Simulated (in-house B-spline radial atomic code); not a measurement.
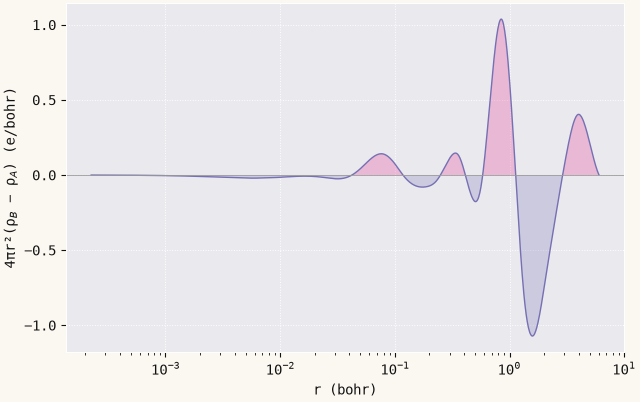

The actinium ion Ac³⁺ was computed in two configurations: [Xe] 4f14 5d10 6s1 6p6 6f1 (open shells shared over both j by 2j + 1); [Xe] 4f14 5d9 5f1 6s2 6p6 (open shells shared over both j by 2j + 1). Computed with an in-house B-spline radial code: Dirac-Hartree-Fock, average of configuration, Fermi nucleus, hard spherical wall, basis-set limit. It sits in a hard spherical wall of radius 6.09 bohr.

The plot shows the radial density of run B less that of run A; on the logarithmic r axis, areas aren't charges.

> Assign A and B and describe the change of the density.

A is [Xe] 4f14 5d9 5f1 6s2 6p6 (open shells shared over both j by 2j + 1); B is [Xe] 4f14 5d10 6s1 6p6 6f1 (open shells shared over both j by 2j + 1). B holds 1.1 electrons more than A where the difference is positive (most at r = 0.85 bohr) and 1.1 electrons fewer where it is negative (most at r = 1.6 bohr), with no net change. The energy of B less that of A is −22.7 eV.

Of two timed runs behind this, the shorter needed 1.3 s of wall time and the longer 1.4 s, on one thread (processor not recorded).
